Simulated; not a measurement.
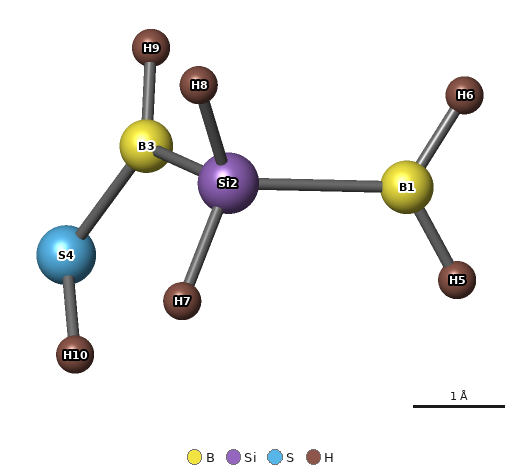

Fig. 1: The input geometry (ball-and-stick view, seen at a tilt; atoms are numbered from 1 in the order of the input). Bond lengths as drawn: B–H 1.19 to 1.20 Å, B–S 1.78 Å, B–Si 2.01 to 2.02 Å, H–S 1.35 Å and H–Si 1.49 Å.

# Run report: B2SiH6S, nudged elastic band

B2SiH6S, SMILES B[SiH2]BS, computed with RKS B3LYP-D4/6-31G*.

It belongs to a series of runs on one base structure; here: band between the two ends. Figures and captions count atoms from 1; the log counts them from 0 in places.

The input
```yaml
crystal:
  periodic: [false, false, false]
  atoms:
    - { symbol: B, position_ang: [-0.962693, 1.652503, -0.050674] }
    - { symbol: Si, position_ang: [0.68393, 0.518685, -0.283416] }
    - { symbol: B, position_ang: [0.300055, -1.143255, 0.803073] }
    - { symbol: S, position_ang: [-0.138279, -2.724674, 0.107953] }
    - { symbol: H, position_ang: [-1.871347, 1.602688, -0.825824] }
    - { symbol: H, position_ang: [-1.098177, 2.341636, 0.916951] }
    - { symbol: H, position_ang: [0.942705, 0.146742, -1.706978] }
    - { symbol: H, position_ang: [1.904569, 1.187565, 0.256415] }
    - { symbol: H, position_ang: [0.305059, -1.13506, 1.996197] }
    - { symbol: H, position_ang: [-0.065842, -2.44682, -1.213707] }
basis:
  gaussian: { orbitals: "6-31G*" }
hamiltonian:
  xc: b3lyp
  dispersion: d4
neb:
  order_check: false
  images: 7
  f_tol: 0.05
  max_iterations: 47
  final_atoms:
    - { symbol: B, position_ang: [-0.95871391, 1.76434867, -0.02154243] }
    - { symbol: Si, position_ang: [0.71187266, 0.68942553, -0.34944295] }
    - { symbol: B, position_ang: [0.30383759, -1.13273997, 0.43555731] }
    - { symbol: S, position_ang: [0.001439, -2.49705742, -0.67156937] }
    - { symbol: H, position_ang: [-1.81471841, 1.85982009, -0.85030401] }
    - { symbol: H, position_ang: [-1.16193517, 2.26950384, 1.04303164] }
    - { symbol: H, position_ang: [1.06652767, 0.58373459, -1.79452803] }
    - { symbol: H, position_ang: [1.88456155, 1.25689563, 0.38137212] }
    - { symbol: H, position_ang: [0.22947998, -1.3076944, 1.61230755] }
    - { symbol: H, position_ang: [-0.26237096, -3.48622655, 0.21510819] }
  initial_path:
    images:
      - { positions_ang: [[-0.962693, 1.652503, -0.050674], [0.68393, 0.518685, -0.283416], [0.300055, -1.143255, 0.803073], [-0.138279, -2.724674, 0.107953], [-1.871347, 1.602688, -0.825824], [-1.098177, 2.341636, 0.916951], [0.942705, 0.146742, -1.706978], [1.904569, 1.187565, 0.256415], [0.305059, -1.13506, 1.996197], [-0.065842, -2.44682, -1.213707]] }
      - { positions_ang: [[-0.95627312, 1.69965879, -0.02555366], [0.63714292, 0.53242809, -0.29537032], [0.24876905, -1.14257193, 0.74476668], [-0.1859158, -2.69664946, 0.00750008], [-1.87538661, 1.68272865, -0.77643727], [-1.05297669, 2.38210192, 0.94112693], [0.8808098, 0.18928324, -1.72586162], [1.88795376, 1.15001133, 0.21312417], [0.24693104, -1.16737441, 1.9310287], [0.16892565, -2.62960622, -1.0143337]] }
      - { positions_ang: [[-0.94985325, 1.74681457, -0.00043331], [0.59035583, 0.54617117, -0.30732464], [0.19748311, -1.14188886, 0.68646036], [-0.2335526, -2.66862493, -0.09295283], [-1.87942621, 1.76276931, -0.72705054], [-1.00777639, 2.42256783, 0.96530286], [0.8189146, 0.23182449, -1.74474523], [1.87133853, 1.11245767, 0.16983335], [0.18880308, -1.19968881, 1.86586039], [0.4036933, -2.81239244, -0.81496041]] }
      - { positions_ang: [[-0.94343337, 1.79397036, 0.02468703], [0.54356875, 0.55991426, -0.31927895], [0.14619716, -1.14120579, 0.62815404], [-0.2811894, -2.64060039, -0.19340575], [-1.88346582, 1.84280996, -0.6776638], [-0.96257608, 2.46303375, 0.98947878], [0.7570194, 0.27436573, -1.76362885], [1.85472329, 1.074904, 0.12654252], [0.13067512, -1.23200322, 1.80069209], [0.63846095, -2.99517866, -0.61558711]] }
      - { positions_ang: [[-0.9370135, 1.84112614, 0.04980738], [0.49678166, 0.57365735, -0.33123327], [0.09491121, -1.14052272, 0.56984772], [-0.3288262, -2.61257585, -0.29385866], [-1.88750542, 1.92285061, -0.62827707], [-0.91737577, 2.50349967, 1.01365471], [0.6951242, 0.31690697, -1.78251247], [1.83810806, 1.03735033, 0.0832517], [0.07254716, -1.26431762, 1.73552378], [0.8732286, -3.17796488, -0.41621381]] }
      - { positions_ang: [[-0.9424386, 1.82193177, 0.03196993], [0.55055441, 0.60259939, -0.33578569], [0.14714281, -1.13857703, 0.53627511], [-0.2462599, -2.58369624, -0.38828634], [-1.86930867, 1.90709298, -0.68378381], [-0.97851562, 2.44500071, 1.02099894], [0.78797507, 0.38361388, -1.78551636], [1.84972143, 1.09223666, 0.1577818], [0.11178037, -1.27516182, 1.70471972], [0.58932871, -3.2550303, -0.25838331]] }
      - { positions_ang: [[-0.94786371, 1.80273741, 0.01413247], [0.60432716, 0.63154144, -0.34033811], [0.1993744, -1.13663134, 0.50270251], [-0.1636936, -2.55481664, -0.48271402], [-1.85111192, 1.89133535, -0.73929054], [-1.03965547, 2.38650175, 1.02834317], [0.88082594, 0.45032078, -1.78852025], [1.86133481, 1.14712298, 0.23231191], [0.15101357, -1.28600601, 1.67391566], [0.30542882, -3.33209572, -0.10055281]] }
      - { positions_ang: [[-0.95328881, 1.78354304, -0.00370498], [0.65809991, 0.66048348, -0.34489053], [0.251606, -1.13468566, 0.46912991], [-0.0811273, -2.52593703, -0.57714169], [-1.83291517, 1.87557772, -0.79479728], [-1.10079532, 2.32800279, 1.03568741], [0.97367681, 0.51702768, -1.79152414], [1.87294818, 1.20200931, 0.30684201], [0.19024677, -1.29685021, 1.64311161], [0.02152893, -3.40916114, 0.05727769]] }
      - { positions_ang: [[-0.95871391, 1.76434867, -0.02154243], [0.71187266, 0.68942553, -0.34944295], [0.30383759, -1.13273997, 0.43555731], [0.001439, -2.49705742, -0.67156937], [-1.81471841, 1.85982009, -0.85030401], [-1.16193517, 2.26950384, 1.04303164], [1.06652767, 0.58373459, -1.79452803], [1.88456155, 1.25689563, 0.38137212], [0.22947998, -1.3076944, 1.61230755], [-0.26237096, -3.48622655, 0.21510819]] }
```

Machine: 1 thread of Arm Neoverse V2, 24 GiB of memory available, shared host.

Command:
```bash
dft run input.yaml --threads 1 --pin off --max-ram 2048MiB --backend cpu --events-out ev --progress --plain --runs-dir out
```

Output
```
Engine: dft, aarch64-unknown-linux-gnu
Functional definition: B3LYP
  parameter a0 = 0.2
  parameter ax = 0.72
  parameter ac = 0.81
  exchange = (1 - a0 - ax)*slater_x + ax*b88_x + a0*exact_x
  correlation = (1 - ac)*vwn_rpa_c + ac*lyp_c
884 factors; integrals over basis functions are off by at most 6.4e-4 eV
mean field evaluation 1: about -20161.6188 eV, gradient 1.8e1 eV
mean field evaluation 2: about -20161.9105 eV, gradient 1.7e1 eV
mean field evaluation 4: about -20162.8774 eV, gradient 1.2e0 eV
mean field evaluation 8: about -20162.8956 eV, gradient 1.5e-2 eV
mean field -20162.89564915 eV, -740.9727482048 hartree, gradient 2.9e-5 eV, S^2 0.000000; 0 other end points of the search recorded, 0 dependent functions left out
the calculation of the forces begins
reference -20162.89592403 eV, -740.9727583063 hartree; 23, 23 occupied and 57, 57 virtual orbitals, 884 factors
884 factors; integrals over basis functions are off by at most 6.4e-4 eV
mean field evaluation 16: about -20161.9037 eV, gradient 1.6e1 eV
mean field -20162.86880980 eV, -740.9717618766 hartree, gradient 2.6e-5 eV, S^2 0.000000; 0 other end points of the search recorded, 0 dependent functions left out
[... from here on the field's lines of each further geometry are left out, up to the last ...]
NEB iter   1: max|band force component| = 2.161e1 eV/Å  barrier→ = 4.4396 eV  barrier← = 4.4095 eV  Δτ_max = 0.1973 Å  (220 SCF iters)
NEB iter   2: max|band force component| = 6.214e0 eV/Å  barrier→ = 1.0396 eV  barrier← = 1.0095 eV  Δτ_max = 0.1950 Å  (197 SCF iters)
NEB iter   3: max|band force component| = 3.411e0 eV/Å  barrier→ = 0.9533 eV  barrier← = 0.9231 eV  Δτ_max = 0.1956 Å  (197 SCF iters)
NEB iter   4: max|band force component| = 1.006e0 eV/Å  barrier→ = 0.9311 eV  barrier← = 0.9010 eV  Δτ_max = 0.1052 Å  (200 SCF iters)
NEB iter   5: max|band force component| = 3.774e-1 eV/Å  barrier→ = 0.9091 eV  barrier← = 0.8790 eV  CI = image 4  Δτ_max = 0.0936 Å  (199 SCF iters)
NEB iter   6: max|band force component| = 3.405e-1 eV/Å  barrier→ = 0.9419 eV  barrier← = 0.9118 eV  CI = image 4  Δτ_max = 0.0306 Å  (197 SCF iters)
NEB iter   7: max|band force component| = 1.268e-1 eV/Å  barrier→ = 0.9394 eV  barrier← = 0.9093 eV  CI = image 4  Δτ_max = 0.0593 Å  (179 SCF iters)
NEB iter   8: max|band force component| = 1.111e-1 eV/Å  barrier→ = 0.9372 eV  barrier← = 0.9071 eV  CI = image 4  Δτ_max = 0.0814 Å  (193 SCF iters)
NEB iter   9: max|band force component| = 1.021e-1 eV/Å  barrier→ = 0.9357 eV  barrier← = 0.9056 eV  CI = image 4  Δτ_max = 0.0781 Å  (192 SCF iters)
NEB iter  10: max|band force component| = 8.405e-2 eV/Å  barrier→ = 0.9343 eV  barrier← = 0.9042 eV  CI = image 4  Δτ_max = 0.0932 Å  (196 SCF iters)
NEB iter  11: max|band force component| = 4.347e-1 eV/Å  barrier→ = 0.9376 eV  barrier← = 0.9075 eV  CI = image 4  Δτ_max = 0.0467 Å  (196 SCF iters)
NEB iter  12: max|band force component| = 1.487e-1 eV/Å  barrier→ = 0.9326 eV  barrier← = 0.9025 eV  CI = image 4  Δτ_max = 0.0211 Å  (200 SCF iters)
NEB iter  13: max|band force component| = 6.259e-2 eV/Å  barrier→ = 0.9320 eV  barrier← = 0.9019 eV  CI = image 4  Δτ_max = 0.0250 Å  (167 SCF iters)
the calculation of the forces begins
reference -20162.82795053 eV, -740.9702603263 hartree; 23, 23 occupied and 57, 57 virtual orbitals, 884 factors
884 factors; integrals over basis functions are off by at most 6.4e-4 eV
mean field -20161.96564807 eV, -740.9385712955 hartree, gradient 2.0e-5 eV, S^2 0.000000; 1 other end points of the search recorded, 0 dependent functions left out
the calculation of the forces begins
reference -20161.96592148 eV, -740.9385813429 hartree; 23, 23 occupied and 57, 57 virtual orbitals, 884 factors
NEB iter  14: max|band force component| = 2.700e-2 eV/Å  barrier→ = 0.9317 eV  barrier← = 0.9016 eV  CI = image 4  Δτ_max = 0.0000 Å  (347 SCF iters)
```

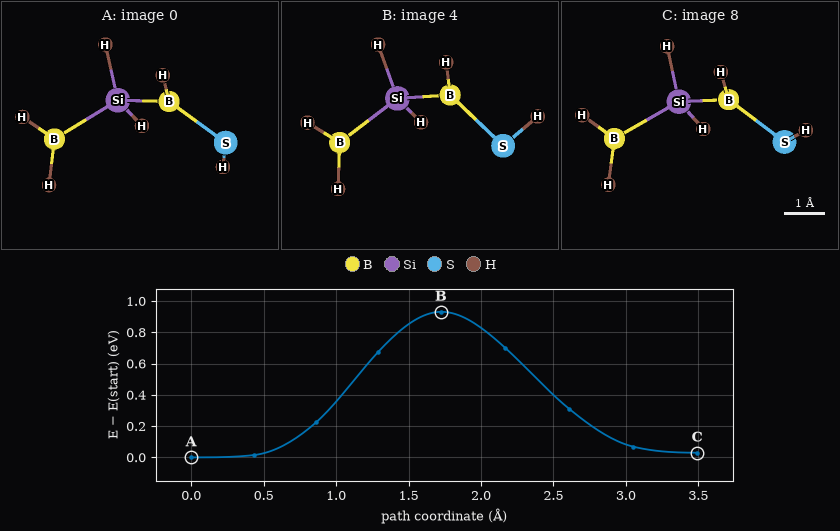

Fig. 2: Images of the last band (counted from 0; ball-and-stick, seen at a tilt) above the energy along the path; the line is a cubic interpolation that uses the forces. The highest image is number 4, 0.932 eV above the start and 0.902 eV above the end (the climbing image); the end lies 0.030 eV above the start. The path is 3.49 Å long. The band converged in 14 iterations.

```
Total energy: -20162.30769095 eV, -740.9511411394 hartree
Atom 0 at    -0.985790     1.714320    -0.000756 Å, force    -0.001892    -0.004001     0.010873 eV/Å
Atom 1 at     0.663896     0.607111    -0.353277 Å, force    -0.000960     0.002834     0.005863 eV/Å
Atom 2 at     0.235599    -1.110482     0.631141 Å, force     0.003755     0.003030    -0.001170 eV/Å
Atom 3 at    -0.664557    -2.523710    -0.214199 Å, force    -0.007532    -0.004425     0.008550 eV/Å
Atom 4 at    -1.903441     1.730651    -0.764522 Å, force     0.002167    -0.003029    -0.002645 eV/Å
Atom 5 at    -1.095306     2.317201     1.025097 Å, force    -0.000460     0.008826    -0.009885 eV/Å
Atom 6 at     0.905117     0.351883    -1.800753 Å, force    -0.000155    -0.003430    -0.001868 eV/Å
Atom 7 at     1.874949     1.247679     0.240881 Å, force     0.001120    -0.000933     0.001721 eV/Å
Atom 8 at     0.469238    -1.214956     1.798903 Å, force    -0.000668    -0.004417    -0.001840 eV/Å
Atom 9 at     0.500275    -3.119687    -0.562527 Å, force     0.004624     0.005546    -0.009599 eV/Å
Dipole moment:     0.208231     0.063069     0.038972 e Å
this run last wrote the band of iteration 14 to [file]
```

The last band as extended XYZ (Å, eV, eV/Å)
```
10
Properties=species:S:1:pos:R:3:forces:R:3 image=0 energy=-20163.23913
B    -0.9627    1.6525   -0.0507   -0.0046   0.0034   0.0076
Si    0.6839    0.5187   -0.2834    0.0009  -0.0032   0.0030
B     0.3001   -1.1433    0.8031   -0.0011   0.0073  -0.0032
S    -0.1383   -2.7247    0.1080   -0.0004   0.0024   0.0118
H    -1.8713    1.6027   -0.8258    0.0010   0.0004  -0.0001
H    -1.0982    2.3416    0.9170    0.0021  -0.0027  -0.0092
H     0.9427    0.1467   -1.7070    0.0005  -0.0001   0.0000
H     1.9046    1.1876    0.2564   -0.0010   0.0005   0.0000
H     0.3051   -1.1351    1.9962    0.0022  -0.0081  -0.0003
H    -0.0658   -2.4468   -1.2137    0.0004   0.0001  -0.0097
10
Properties=species:S:1:pos:R:3:forces:R:3 image=1 energy=-20163.22434
B    -0.9503    1.6809   -0.0134   -0.0038   0.0082  -0.0066
Si    0.6632    0.5232   -0.3423    0.0125  -0.0207   0.0141
B     0.2453   -1.1268    0.7493   -0.0239   0.0150   0.0228
S    -0.1145   -2.7682    0.1598    0.0951  -0.0356  -0.0086
H    -1.8723    1.7292   -0.7723    0.0048  -0.0039  -0.0107
H    -1.0478    2.2860    1.0130    0.0003   0.0069  -0.0051
H     0.9070    0.2089   -1.7813   -0.0034  -0.0339   0.0097
H     1.8982    1.1521    0.2162   -0.0040  -0.0077  -0.0069
H     0.1389   -1.0415    1.9348   -0.0138   0.0072   0.0243
H     0.1324   -2.6438   -1.1638   -0.0638   0.0644  -0.0330
10
Properties=species:S:1:pos:R:3:forces:R:3 image=2 energy=-20163.01501
B    -0.9593    1.6724    0.0060    0.0257  -0.0375  -0.0026
Si    0.6886    0.5466   -0.3578    0.0038  -0.0463   0.0002
B     0.2547   -1.1298    0.6888    0.0219   0.0176   0.0775
S    -0.3509   -2.7287    0.1391    0.4356  -0.2153   0.3159
H    -1.8794    1.7200   -0.7559    0.0266  -0.0183  -0.0139
H    -1.0662    2.2783    1.0322    0.0266  -0.0274  -0.0170
H     0.9180    0.3296   -1.8155    0.0265  -0.0558   0.0016
H     1.8902    1.2201    0.2210    0.0151  -0.0449  -0.0116
H     0.2117   -1.0401    1.8770   -0.2787   0.1591   0.0668
H     0.2925   -2.8685   -1.0349   -0.3030   0.2689  -0.4168
10
Properties=species:S:1:pos:R:3:forces:R:3 image=3 energy=-20162.56214
B    -0.9737    1.6872    0.0028    0.0294  -0.0723   0.0152
Si    0.6871    0.5683   -0.3551    0.0513  -0.0918  -0.0070
B     0.2477   -1.1258    0.6601    0.0417  -0.0289   0.0770
S    -0.5631   -2.6366   -0.0142    0.2116  -0.2782   0.5034
H    -1.8885    1.7233   -0.7659    0.0421  -0.0164  -0.0140
H    -1.0868    2.2987    1.0247    0.0326  -0.0239  -0.0228
H     0.9156    0.3531   -1.8110    0.0242  -0.0129  -0.0311
H     1.8808    1.2441    0.2360    0.0175  -0.0171  -0.0208
H     0.3344   -1.1153    1.8484   -0.3285   0.2496   0.1336
H     0.4464   -2.9971   -0.8257   -0.1219   0.2919  -0.6337
10
Properties=species:S:1:pos:R:3:forces:R:3 image=4 energy=-20162.30742
B    -0.9858    1.7143   -0.0008   -0.0019  -0.0040   0.0109
Si    0.6639    0.6071   -0.3533   -0.0010   0.0028   0.0059
B     0.2356   -1.1105    0.6311    0.0038   0.0030  -0.0012
S    -0.6646   -2.5237   -0.2142   -0.0075  -0.0044   0.0086
H    -1.9034    1.7307   -0.7645    0.0022  -0.0030  -0.0026
H    -1.0953    2.3172    1.0251   -0.0005   0.0088  -0.0099
H     0.9051    0.3519   -1.8008   -0.0002  -0.0034  -0.0019
H     1.8749    1.2477    0.2409    0.0011  -0.0009   0.0017
H     0.4692   -1.2150    1.7989   -0.0007  -0.0044  -0.0018
H     0.5003   -3.1197   -0.5625    0.0046   0.0055  -0.0096
10
Properties=species:S:1:pos:R:3:forces:R:3 image=5 energy=-20162.53668
B    -0.9875    1.7560   -0.0214   -0.0358   0.0617   0.0154
Si    0.6483    0.6570   -0.3317   -0.0648   0.1133   0.0174
B     0.2212   -1.0979    0.5921    0.0200   0.0290  -0.0884
S    -0.6058   -2.3987   -0.4185    0.1453   0.2375  -0.3776
H    -1.8950    1.7557   -0.7964   -0.0469   0.0130   0.0076
H    -1.1192    2.3409    1.0113   -0.0455   0.0407   0.0037
H     0.9438    0.3620   -1.7633   -0.0051   0.0314   0.0338
H     1.8732    1.2340    0.2963   -0.0100   0.0066   0.0330
H     0.5266   -1.3144    1.7283    0.2179  -0.1898  -0.1599
H     0.3944   -3.2946   -0.2967   -0.1751  -0.3434   0.5149
10
Properties=species:S:1:pos:R:3:forces:R:3 image=6 energy=-20162.92744
B    -0.9895    1.7897   -0.0359   -0.0331   0.0492   0.0208
Si    0.6489    0.6882   -0.3115   -0.0341   0.0653   0.0138
B     0.2464   -1.1074    0.5437    0.0980  -0.0164  -0.0934
S    -0.4336   -2.3449   -0.5736    0.3332   0.0804  -0.2587
H    -1.8775    1.7899   -0.8344   -0.0379   0.0225   0.0087
H    -1.1506    2.3732    0.9934   -0.0557   0.0426   0.0084
H     0.9838    0.4052   -1.7370   -0.0104   0.0954   0.0062
H     1.8691    1.2309    0.3545   -0.0139   0.0285   0.0230
H     0.5401   -1.3836    1.6680    0.1241  -0.1126  -0.1309
H     0.1629   -3.4412   -0.0672   -0.3702  -0.2549   0.4022
10
Properties=species:S:1:pos:R:3:forces:R:3 image=7 energy=-20163.16988
B    -0.9877    1.7942   -0.0373   -0.0071   0.0034   0.0164
Si    0.6710    0.6927   -0.3031    0.0037   0.0032   0.0017
B     0.3141   -1.1397    0.4869    0.0640  -0.0155  -0.0370
S    -0.2145   -2.3977   -0.6617    0.1449  -0.0406  -0.0595
H    -1.8491    1.8210   -0.8656   -0.0054   0.0019   0.0068
H    -1.1801    2.3838    0.9842   -0.0162   0.0081   0.0066
H     1.0194    0.5020   -1.7412   -0.0054   0.0714  -0.0159
H     1.8639    1.2576    0.3950   -0.0087   0.0263  -0.0038
H     0.4923   -1.4089    1.6344    0.0026  -0.0179  -0.0271
H    -0.1295   -3.5050    0.1085   -0.1724  -0.0402   0.1119
10
Properties=species:S:1:pos:R:3:forces:R:3 image=8 energy=-20163.20903
B    -0.9587    1.7643   -0.0215   -0.0004   0.0003   0.0023
Si    0.7119    0.6894   -0.3494    0.0022  -0.0009   0.0013
B     0.3038   -1.1327    0.4356   -0.0008   0.0073   0.0024
S     0.0014   -2.4971   -0.6716    0.0000  -0.0011  -0.0032
H    -1.8147    1.8598   -0.8503   -0.0012  -0.0002  -0.0007
H    -1.1619    2.2695    1.0430   -0.0001  -0.0003  -0.0017
H     1.0665    0.5837   -1.7945   -0.0001  -0.0002   0.0000
H     1.8846    1.2569    0.3814    0.0007   0.0002  -0.0004
H     0.2295   -1.3077    1.6123    0.0007  -0.0020  -0.0018
H    -0.2624   -3.4862    0.2151   -0.0010  -0.0031   0.0018
```

Summary

```json
{"quantity": "outcome", "value": "converged"}
{"quantity": "highest image above the start", "value": "0.932 eV"}
{"quantity": "highest image above the end", "value": "0.902 eV"}
{"quantity": "wall time", "value": "5.7 min"}
{"quantity": "peak memory", "value": "0.16 GiB"}
```

Whether the highest image is a saddle point, and of what order, was not checked.
